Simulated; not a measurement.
# KMgF3: one candidate structure

Aim: relax KMgF3 from this start, random cell without symmetry, and see where it ends.

Computed with an electronic-structure code (DFT PBE, scalar-relativistic, plane waves, PAW, unless a step's input says otherwise).

## 1. The system as given

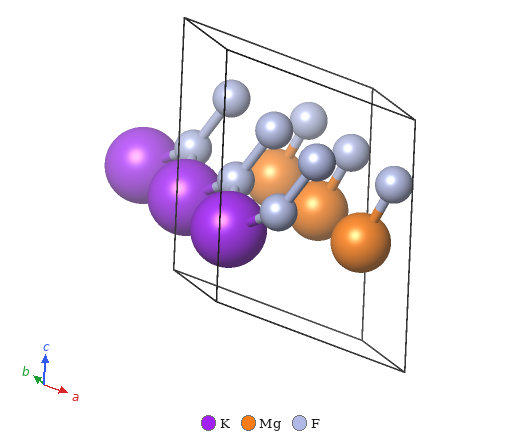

Start, viewed slightly off an axis; potassium purple, magnesium orange, fluorine light blue. 1×3×1 cells are drawn.

Coordinates:

```xyz
5
Lattice="4.9973 0.0000 0.0000 1.1286 3.0124 0.0000 -2.3046 0.0113 4.6699" Properties=species:S:1:pos:R:3 pbc="T T T"
K     1.6213    2.5829    1.1539
Mg    4.0235    1.6671    1.9054
F     1.2587    0.4796    3.1811
F     3.7668    1.1370    3.2392
F     1.3678    1.0693    1.9518
```

## 2. Rough relaxation on the coarse mesh

The input, input.yaml:

```yaml
crystal:
  lattice:
    - [4.9972569281, 0.0, 0.0]
    - [1.1285969171, 3.0124233125, 0.0]
    - [-2.3045631973, 0.011325829, 4.6698625521]
  atoms:
    - { symbol: K, position: [0.2449642917, 0.8565025638, 0.2470997817] }
    - { symbol: Mg, position: [0.8686633282, 0.5518881007, 0.4080274225] }
    - { symbol: F, position: [0.5306596958, 0.1566385488, 0.6812069323] }
    - { symbol: F, position: [0.9890008457, 0.3748127769, 0.693645009] }
    - { symbol: F, position: [0.3866456996, 0.3534049509, 0.4179561887] }
basis:
  ecutwfc: 420
kpoints:
  mp_grid: { grid: [4, 6, 4] }
hamiltonian:
  xc: pbe
scf:
  occupations: { method: gaussian, width: 0.1 }
  lower_state_search: "off"
output:
  forces: true
  stress: true
  eigenvalues: true
relax:
  adjacent_minimum: "off"
  f_tol: 0.04
  max_steps: 70
  cell: { stress_tol: 0.4 }
```

The run is started by

```bash
$ dft run input.yaml --threads 1 --pin off --max-ram 2560MiB --backend cpu --events-out ev --progress --plain --runs-dir out
```

Output:

```text
Warning: RAYON_NUM_THREADS=1 ignored (pool sized by the plan → 1); use --threads N
Engine: dft, aarch64-unknown-linux-gnu
Pseudopotentials: kind: paw
Pseudopotential: K, paw, valence charge 9, recommended cutoff 420 eV (normal), K.paw
Pseudopotential: Mg, paw, valence charge 10, recommended cutoff 420 eV (normal), Mg.paw
Pseudopotential: F, paw, valence charge 7, recommended cutoff 420 eV (normal), F.paw
Functional definition: PBE
  parameter kappa = 0.804
  parameter beta = 0.06672455060314922
  exchange = pbe_x(kappa = kappa, mu = beta*pi^2/3)
  correlation = pbe_c(beta = beta)
Crystal: 5 atoms, lattice volume = 70.299 Å³
Basis set: ecut = 420 eV, 1383 PW (Γ), exchange–correlation on 72×48×72 points (8 copies of the dense FFT grid, shifted against one another)
Bands: 25, of which v1, the nominal top of the filled ones, is band 20 counted from 1 (19 counted from 0)
Symmetry: 1 space group operations
Space group: P1 (ITA 1), of the structure as read, at distance tolerance 4.1e-5 Å
k-points: 52 of 96 (time reversal used)
Non-local potential: K, projectors of the file, l = 0: 3, l = 1: 2, l = 2: 2
Non-local potential: Mg, projectors of the file, l = 0: 3, l = 1: 2, l = 2: 1
Non-local potential: F, projectors of the file, l = 0: 2, l = 1: 2, l = 2: 1
PAW form: soft (Blöchl's): semilocal exchange-correlation on the pseudo side does not see the compensation charge
PAW one-centre angular grid: K, 110 points (default); XC on 64 Gauss nodes
PAW one-centre angular grid: Mg, 110 points (default); XC on 64 Gauss nodes
PAW one-centre angular grid: F, 110 points (default); XC on 64 Gauss nodes
Initial density: superposition of atomic densities (neutral atoms: chi_scale 0, normalization atom), corrected by the library's trained network
Initial wavefunctions: pseudopotential atomic-orbital guess
Functional: x = pbe(κ = 0.804, μ = 0.2195149727645171), c = pbe(β = 0.06672455060314922)
SCF iter   1: F=—  HF=-5874.819005 eV  |F-HF|=—  |Δ(HF+E_count)|=         —  Δρ=3.08e-2  dr2=5.35e-1  ethr=1.77e-3  ⟨swp⟩=6.4  Hψ=6637  notcnv=0
preconditioner: auto → LDOS  [metal: Δε(μ)=0.009 eV  Ē_g=13.720 eV  σ=0.100 eV  W_gap=0.05  n_scr=18 (ndim 8)  ℏωp=22.6 eV  f_vac=0.115  D(μ)=4.19/eV (n_scr^D=42)  β→1.0]
SCF iter   2: F=—  HF=-5874.717956 eV  |F-HF|=—  |Δ(HF+E_count)|=   1.01e-1  Δρ=1.16e-2  dr2=5.49e-2  ethr=1.34e-3  ⟨swp⟩=2.7  Hψ=2527  notcnv=0  defer=16
SCF iter   3: F=—  HF=-5874.747983 eV  |F-HF|=—  |Δ(HF+E_count)|=   3.00e-2  Δρ=8.92e-3  dr2=3.84e-2  ethr=1.37e-4  ⟨swp⟩=2.0  Hψ=2262  notcnv=0  defer=16
SCF iter   4: F=—  HF=-5874.742492 eV  |F-HF|=—  |Δ(HF+E_count)|=   5.49e-3  Δρ=3.94e-3  dr2=9.07e-3  ethr=9.61e-5  ⟨swp⟩=2.0  Hψ=2217  notcnv=0  defer=16
SCF iter   5: F=—  HF=-5874.743484 eV  |F-HF|=—  |Δ(HF+E_count)|=   9.92e-4  Δρ=2.73e-3  dr2=3.92e-3  ethr=2.27e-5  ⟨swp⟩=1.1  Hψ=1377  notcnv=0  defer=16
SCF iter   6: F=—  HF=-5874.743280 eV  |F-HF|=—  |Δ(HF+E_count)|=   2.04e-4  Δρ=2.31e-3  dr2=2.57e-3  ethr=9.79e-6  ⟨swp⟩=1.0  Hψ=1282  notcnv=0  defer=16
SCF iter   7: F=—  HF=-5874.743121 eV  |F-HF|=—  |Δ(HF+E_count)|=   1.58e-4  Δρ=1.79e-3  dr2=1.40e-3  ethr=6.42e-6  ⟨swp⟩=1.0  Hψ=1282  notcnv=0  defer=16
SCF iter   8: F=—  HF=-5874.743057 eV  |F-HF|=—  |Δ(HF+E_count)|=   6.49e-5  Δρ=1.21e-3  dr2=6.00e-4  ethr=3.49e-6  ⟨swp⟩=2.1  Hψ=1969  notcnv=0  defer=16
SCF iter   9: F=—  HF=-5874.743045 eV  |F-HF|=—  |Δ(HF+E_count)|=   1.13e-5  Δρ=4.36e-4  dr2=8.70e-5  ethr=1.50e-6  ⟨swp⟩=2.0  Hψ=1906  notcnv=0  defer=16
SCF iter  10: F=—  HF=-5874.743039 eV  |F-HF|=—  |Δ(HF+E_count)|=   5.85e-6  Δρ=1.30e-4  dr2=7.77e-6  ethr=2.18e-7  ⟨swp⟩=2.0  Hψ=1983  notcnv=0  defer=16
SCF iter  11: F=—  HF=-5874.743039 eV  |F-HF|=—  |Δ(HF+E_count)|=   8.06e-8  Δρ=2.50e-5  dr2=3.29e-7  ethr=1.94e-8  ⟨swp⟩=2.0  Hψ=1968  notcnv=0  defer=16
SCF iter  12: F=-5874.743040 eV  HF=-5874.743040 eV  |F-HF|=2.06e-8  |Δ(HF+E_count)|=   3.58e-7  Δρ=9.53e-6  dr2=5.28e-8  ethr=2.50e-10  ⟨swp⟩=7.2  Hψ=6549  notcnv=0
SCF 1 converged in 12 iterations: F = -5874.743040 eV  dr2 = 5.28e-8
relax step   1: F+E_penalty+E_count = -5874.74303978 eV  Δ(F+E_penalty+E_count) = +0.000e0 eV  max|allowed force component| = 1.654e1 eV/Å  Δτ_max = 0.0000 Å  P = +70.486 GPa  Ω = 70.299 Å³  (12 SCF iters, dr2 threshold 1.00e-7 eV, accepted)
[... from here on, the SCF cycles and remarks between the steps are left out ...]
relax step   2: F+E_penalty+E_count = -5881.44585151 eV  Δ(F+E_penalty+E_count) = -6.703e0 eV  max|allowed force component| = 8.602e0 eV/Å  Δτ_max = 0.1588 Å  P = +34.301 GPa  Ω = 76.266 Å³  energy of the carried Pulay correction = -1.736e-2 eV  (12 SCF iters, dr2 threshold 5.00e-7 eV, accepted)
relax step   3: F+E_penalty+E_count = -5885.48222166 eV  Δ(F+E_penalty+E_count) = -4.036e0 eV  max|allowed force component| = 4.512e0 eV/Å  Δτ_max = 0.1938 Å  P = +12.046 GPa  Ω = 79.605 Å³  energy of the carried Pulay correction = -2.648e-2 eV  (10 SCF iters, dr2 threshold 5.00e-7 eV, accepted)
relax step   4: F+E_penalty+E_count = -5887.73874363 eV  Δ(F+E_penalty+E_count) = -2.257e0 eV  max|allowed force component| = 2.623e0 eV/Å  Δτ_max = 0.1973 Å  P = +0.915 GPa  Ω = 80.469 Å³  energy of the carried Pulay correction = -2.877e-2 eV  (8 SCF iters, dr2 threshold 5.00e-7 eV, accepted)
relax step   5: F+E_penalty+E_count = -5889.15127669 eV  Δ(F+E_penalty+E_count) = -1.413e0 eV  max|allowed force component| = 2.599e0 eV/Å  Δτ_max = 0.1952 Å  P = -2.670 GPa  Ω = 80.037 Å³  energy of the carried Pulay correction = -2.763e-2 eV  (8 SCF iters, dr2 threshold 5.00e-7 eV, accepted)
relax step   6: F+E_penalty+E_count = -5890.25102909 eV  Δ(F+E_penalty+E_count) = -1.100e0 eV  max|allowed force component| = 2.280e0 eV/Å  Δτ_max = 0.2000 Å  P = -2.167 GPa  Ω = 78.201 Å³  energy of the carried Pulay correction = -2.270e-2 eV  (9 SCF iters, dr2 threshold 5.00e-7 eV, accepted)
relax step   7: F+E_penalty+E_count = -5891.24746975 eV  Δ(F+E_penalty+E_count) = -9.964e-1 eV  max|allowed force component| = 1.735e0 eV/Å  Δτ_max = 0.1976 Å  P = -0.926 GPa  Ω = 77.177 Å³  energy of the carried Pulay correction = -1.989e-2 eV  (8 SCF iters, dr2 threshold 5.00e-7 eV, accepted)
relax step   8: F+E_penalty+E_count = -5892.15952973 eV  Δ(F+E_penalty+E_count) = -9.121e-1 eV  max|allowed force component| = 1.463e0 eV/Å  Δτ_max = 0.2000 Å  P = +0.130 GPa  Ω = 75.786 Å³  energy of the carried Pulay correction = -1.602e-2 eV  (8 SCF iters, dr2 threshold 5.00e-7 eV, accepted)
relax step   9: F+E_penalty+E_count = -5892.78080289 eV  Δ(F+E_penalty+E_count) = -6.213e-1 eV  max|allowed force component| = 1.167e0 eV/Å  Δτ_max = 0.2000 Å  P = +0.420 GPa  Ω = 74.842 Å³  energy of the carried Pulay correction = -1.335e-2 eV  (8 SCF iters, dr2 threshold 5.00e-7 eV, accepted)
relax step  10: F+E_penalty+E_count = -5893.19700854 eV  Δ(F+E_penalty+E_count) = -4.162e-1 eV  max|allowed force component| = 5.659e-1 eV/Å  Δτ_max = 0.1944 Å  P = +0.286 GPa  Ω = 74.488 Å³  energy of the carried Pulay correction = -1.234e-2 eV  (8 SCF iters, dr2 threshold 5.00e-7 eV, accepted)
relax step  11: F+E_penalty+E_count = -5893.36084957 eV  Δ(F+E_penalty+E_count) = -1.638e-1 eV  max|allowed force component| = 1.649e-1 eV/Å  Δτ_max = 0.1841 Å  P = -1.869 GPa  Ω = 74.784 Å³  energy of the carried Pulay correction = -1.318e-2 eV  (8 SCF iters, dr2 threshold 5.00e-7 eV, accepted)
relax step  12: F+E_penalty+E_count = -5893.40793576 eV  Δ(F+E_penalty+E_count) = -4.709e-2 eV  max|allowed force component| = 1.520e-1 eV/Å  Δτ_max = 0.1612 Å  P = +0.582 GPa  Ω = 73.605 Å³  energy of the carried Pulay correction = -9.798e-3 eV  (7 SCF iters, dr2 threshold 5.00e-7 eV, accepted)
relax step  13: F+E_penalty+E_count = -5893.41846225 eV  Δ(F+E_penalty+E_count) = -1.053e-2 eV  max|allowed force component| = 6.010e-2 eV/Å  Δτ_max = 0.0465 Å  P = +0.234 GPa  Ω = 74.164 Å³  energy of the carried Pulay correction = -1.141e-2 eV  (6 SCF iters, dr2 threshold 5.00e-7 eV, accepted)
relax step  14: F+E_penalty+E_count = -5893.42140041 eV  Δ(F+E_penalty+E_count) = -2.938e-3 eV  max|allowed force component| = 2.173e-2 eV/Å  Δτ_max = 0.0377 Å  P = +0.235 GPa  Ω = 75.016 Å³  energy of the carried Pulay correction = -1.385e-2 eV  (7 SCF iters, dr2 threshold 5.00e-7 eV, accepted)
relax step  15: F+E_penalty+E_count = -5893.41919730 eV  Δ(F+E_penalty+E_count) = +2.203e-3 eV  max|allowed force component| = 4.105e-2 eV/Å  Δτ_max = 0.0486 Å  P = -0.027 GPa  Ω = 76.460 Å³  energy of the carried Pulay correction = -1.790e-2 eV  (9 SCF iters, accepted)
relax step  16: F+E_penalty+E_count = -5893.42021123 eV  Δ(F+E_penalty+E_count) = -1.014e-3 eV  max|allowed force component| = 1.425e-2 eV/Å  Δτ_max = 0.0100 Å  P = -0.015 GPa  Ω = 76.224 Å³  energy of the carried Pulay correction = -1.725e-2 eV  (6 SCF iters, dr2 threshold 1.05e-7 eV, accepted)
relax step  17: F+E_penalty+E_count = -5893.58874628 eV  Δ(F+E_penalty+E_count) = -1.685e-1 eV  max|allowed force component| = 1.445e-2 eV/Å  Δτ_max = 0.0000 Å  P = +2.732 GPa  Ω = 76.224 Å³  stress off target by 6.61e0 GPa  SCF on the basis re-selected at this cell (its energy is not comparable with the rows above)  (7 SCF iters)
relax step  18: F+E_penalty+E_count = -5893.67429465 eV  Δ(F+E_penalty+E_count) = -8.555e-2 eV  max|allowed force component| = 5.536e-2 eV/Å  Δτ_max = 0.0850 Å  P = +1.335 GPa  Ω = 78.875 Å³  energy of the carried Pulay correction = -8.980e-3 eV  (7 SCF iters, dr2 threshold 5.00e-7 eV, accepted)
relax step  19: F+E_penalty+E_count = -5893.69067139 eV  Δ(F+E_penalty+E_count) = -1.638e-2 eV  max|allowed force component| = 8.379e-2 eV/Å  Δτ_max = 0.0738 Å  P = -0.037 GPa  Ω = 82.088 Å³  energy of the carried Pulay correction = -2.395e-2 eV  (7 SCF iters, dr2 threshold 5.00e-7 eV, accepted)
relax step  20: F+E_penalty+E_count = -5893.68810634 eV  Δ(F+E_penalty+E_count) = +2.565e-3 eV  max|allowed force component| = 7.202e-2 eV/Å  Δτ_max = 0.0863 Å  P = -0.172 GPa  Ω = 82.960 Å³  energy of the carried Pulay correction = -2.898e-2 eV  (6 SCF iters, dr2 threshold 4.39e-7 eV, accepted)
relax step  21: F+E_penalty+E_count = -5893.69064883 eV  Δ(F+E_penalty+E_count) = -2.542e-3 eV  max|allowed force component| = 2.322e-2 eV/Å  Δτ_max = 0.0420 Å  P = +0.132 GPa  Ω = 82.916 Å³  energy of the carried Pulay correction = -2.875e-2 eV  (6 SCF iters, dr2 threshold 3.24e-7 eV, accepted)
relax step  22: F+E_penalty+E_count = -5893.74088223 eV  Δ(F+E_penalty+E_count) = -5.023e-2 eV  max|allowed force component| = 2.472e-2 eV/Å  Δτ_max = 0.0000 Å  P = +0.606 GPa  Ω = 82.916 Å³  stress off target by 1.51e0 GPa  SCF on the basis re-selected at this cell (its energy is not comparable with the rows above)  (6 SCF iters)
relax step  23: F+E_penalty+E_count = -5893.74617902 eV  Δ(F+E_penalty+E_count) = -5.297e-3 eV  max|allowed force component| = 1.902e-2 eV/Å  Δτ_max = 0.0345 Å  P = +0.054 GPa  Ω = 84.494 Å³  energy of the carried Pulay correction = -4.574e-3 eV  (6 SCF iters, dr2 threshold 5.00e-7 eV, accepted)
relax step  24: F+E_penalty+E_count = -5893.74524842 eV  Δ(F+E_penalty+E_count) = +9.306e-4 eV  max|allowed force component| = 1.651e-2 eV/Å  Δτ_max = 0.0184 Å  P = -0.010 GPa  Ω = 85.020 Å³  energy of the carried Pulay correction = -6.272e-3 eV  (8 SCF iters, accepted)
relax step  25: F+E_penalty+E_count = -5893.75357695 eV  Δ(F+E_penalty+E_count) = -8.329e-3 eV  max|allowed force component| = 1.617e-2 eV/Å  Δτ_max = 0.0000 Å  P = +0.067 GPa  Ω = 85.020 Å³  stress off target by 3.14e-1 GPa  SCF on the basis re-selected at this cell (its energy is not comparable with the rows above)  (4 SCF iters)
basis re-selected at this cell: Δ(F+E_penalty+E_count) = -8.329e-3 eV, ΔP = +0.077 GPa vs the last step (what re-selecting the basis moved, of the pressure what is left beyond the Pulay correction that the steps carried, after the strain that the cell walked since its last selection, with what the two solves' SCF thresholds leave and, on support functions, any second-order correction that the steps lacked; it is no measure of the basis error at this ecutwfc). The dense FFT grid was sized anew with the basis: this SCF ran on 36×24×45 points, the steps before it on 36×24×40, so part of this shift can come from that change (see relax.cell in the input reference). This SCF's stress stands 3.14e-1 GPa from its target on what of the cell is left free (relax.cell.stress_tol is 4.00e-1 GPa) and its largest allowed force component is 1.62e-2 eV/Å (relax.f_tol is 4.00e-2 eV/Å): within both
SCF converged after 4 iterations
Free energy (F): -5893.753577 eV
Harris-Foulkes:  -5893.753577 eV  (|F-HF|=4.90e-9)
Internal energy: -5893.753577 eV  (E = F + TS)
E sigma→0 (E₀):  -5893.753577 eV
Fermi energy:    3.478883 eV
--- Per-component energies (eV) ---
  E_band       = -604.462820
  E_kinetic    = 953.677656
  E_local      = -4625.282261  (includes V_loc(G=0)·N_el)
  E_nonlocal   = 327.617057
  E_hartree    = 1753.419173
  E_xc         = -406.220732
  E_vxc        = -512.482036  (∫ρ·V_xc dr)
  E_paw        = -1675.799061  (= ΣΔE_a)
  E_vpaw       = -254.837385  (= ΣTr[D̂ρ^β])
  E_aug_tail   = 0.006219  (compensation charges beyond the density's cutoff)
  E_ewald      = -2221.171628
  E_smearing   = -0.000000  (= −TS)
  E_closure    = -0.000000  (closes the sum)
  Σ components = -5893.753577   (vs F -5893.753577, Δ=0.00e0)
--- Forces (eV/Å), atoms counted from 1 ---
  atom   1  K      0.00673201     0.00094901    -0.01190234
  atom   2  Mg     0.00561385    -0.00378031     0.00827044
  atom   3  F     -0.01261934     0.00178332     0.01617105
  atom   4  F      0.00650837     0.00025217    -0.00298925
  atom   5  F     -0.00622092     0.00078229    -0.00956585
  max |Σ_I F_I| component: 1.60e-5 eV/Å
--- Stress (GPa, compression-positive) ---
       -0.062892      -0.013553      -0.069295
       -0.013553      -0.024898      -0.062849
       -0.069295      -0.062850       0.290086
  P = ⅓ Tr σ = 0.0674 GPa (0.674 kbar)
--- Band table (eV; the first three rows and the last of 52) ---
  k-point 0: bands = ["-70.9982", "-37.7855", "-37.7657", "-37.7151", "-25.9938", "-19.7225", "-19.2631", "-18.5045", "-9.4550", "-9.4111", "-8.8669", "-2.1471", "-1.2208", "-0.9425", "-0.8813", "-0.6730", "-0.2250", "-0.1039", "0.2647", "0.7344", "6.2017", "9.5382", "10.5978", "11.0024", "11.3388"]
  k-point 1: bands = ["-70.9982", "-37.7855", "-37.7657", "-37.7151", "-25.9935", "-19.7320", "-19.2531", "-18.5051", "-9.4563", "-9.4120", "-8.8670", "-2.0947", "-1.1619", "-0.9485", "-0.8872", "-0.6666", "-0.3450", "-0.1720", "0.2882", "0.7350", "6.6511", "9.2565", "9.9348", "11.0158", "11.5788"]
  k-point 2: bands = ["-70.9982", "-37.7855", "-37.7657", "-37.7151", "-25.9932", "-19.7412", "-19.2434", "-18.5058", "-9.4576", "-9.4130", "-8.8671", "-2.0305", "-1.1140", "-0.9541", "-0.8927", "-0.6603", "-0.4463", "-0.2526", "0.3096", "0.7358", "7.4213", "8.4169", "9.7680", "10.9069", "11.5455"]
[... 1 line left out ...]
--- Relaxed structure (22 steps of the walk, 22 accepted, 3 SCFs on fresh bases) ---
  F+E_penalty+E_count = -5893.75357695 eV   max|allowed force component| = 1.617e-2 eV/Å   (the final SCF, on the basis selected at the relaxed cell)
  cell:  # Å, volume = 85.0198 Å³
    - [5.133223053938489, -0.19531923612842644, 0.3182782242483456]
    - [1.0415625148070249, 2.8685452481444633, -0.23198441975452394]
    - [-2.070282491813896, -0.3700273127026825, 5.612603559385143]
  atoms:
    - { symbol: K, position: [0.2600772587036343, 0.7800287084693209, -0.007776004666037627] }
    - { symbol: Mg, position: [0.69098842209343, 0.8546903110895768, 0.5672822098533032] }
    - { symbol: F, position: [0.6305942602356313, 0.03699580796743182, 0.8765502544090181] }
    - { symbol: F, position: [0.9671901587826277, 0.24498834090178415, 0.6260460460686472] }
    - { symbol: F, position: [0.4710837611846769, 0.37654377267188655, 0.3858328285350697] }
```

Run time: 4.2 min. Hardware: 1 thread of Arm Neoverse V2, shared host; peak memory 0.41 GiB.

The steps of the relaxation:

```
step  E - E(step 1) (eV/cell)  largest force component (eV/Å)  pressure (GPa)  volume (Å³)
   1                   0.0000                         16.5391           70.49        70.30
   2                  -6.7028                          8.6021           34.30        76.27
   3                 -10.7392                          4.5121           12.05        79.61
   4                 -12.9957                          2.6232            0.91        80.47
   5                 -14.4082                          2.5989           -2.67        80.04
   6                 -15.5080                          2.2796           -2.17        78.20
   7                 -16.5044                          1.7353           -0.93        77.18
   8                 -17.4165                          1.4634            0.13        75.79
   9                 -18.0378                          1.1665            0.42        74.84
  10                 -18.4540                          0.5659            0.29        74.49
  11                 -18.6178                          0.1649           -1.87        74.78
  12                 -18.6649                          0.1520            0.58        73.61
  13                 -18.6754                          0.0601            0.23        74.16
  14                 -18.6784                          0.0217            0.24        75.02
  15                 -18.6762                          0.0410           -0.03        76.46
  16                 -18.6772                          0.0143           -0.01        76.22
  17                 -18.8457                          0.0144            2.73        76.22
  18                 -18.9313                          0.0554            1.34        78.87
  19                 -18.9476                          0.0838           -0.04        82.09
  20                 -18.9451                          0.0720           -0.17        82.96
  21                 -18.9476                          0.0232            0.13        82.92
  22                 -18.9978                          0.0247            0.61        82.92
  23                 -19.0031                          0.0190            0.05        84.49
  24                 -19.0022                          0.0165           -0.01        85.02
  25                 -19.0105                          0.0162            0.07        85.02
```

Step 1 is the start. Steps 17, 22, 25 each repeat the geometry before them on a plane-wave basis chosen anew, so the energy can jump there without any move. The walk judges its steps with a correction for the finite basis (Pulay term) that this column leaves out, so accepted steps can climb here and lower ones be refused.

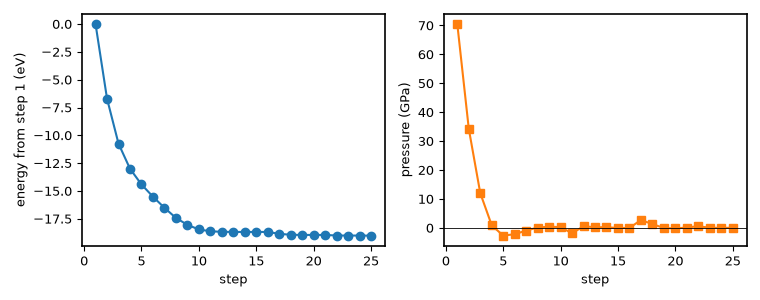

Energy and pressure along the relaxation.

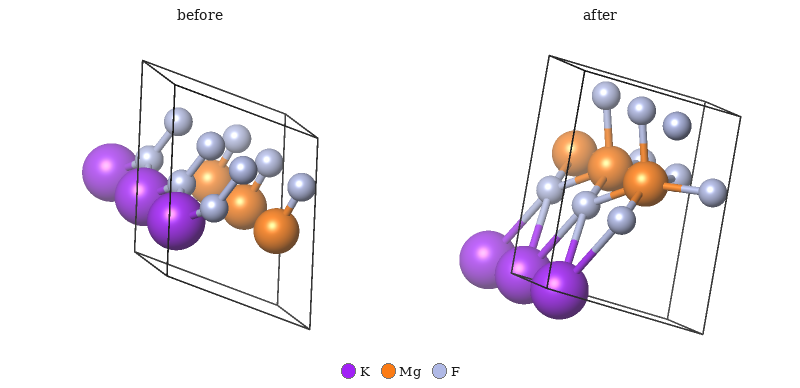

Before and after, at one scale.

|  | before | after | change |
| --- | --- | --- | --- |
| a (Å) | 4.997 | 5.147 | +3.0 % |
| b (Å) | 3.217 | 3.061 | -4.9 % |
| c (Å) | 5.208 | 5.994 | +15.1 % |
| α (°) | 98.81 | 104.26 | +5.5 % |
| β (°) | 116.27 | 106.51 | -8.4 % |
| γ (°) | 69.46 | 72.59 | +4.5 % |
| volume (Å³/atom) | 14.06 | 17.00 | +20.9 % |
| shortest distance (Å) | 1.368 | 1.886 | +37.9 % |
| space group (0.01 Å) | P1 | P1 | same |

(Part 1 of 3 ends here.)
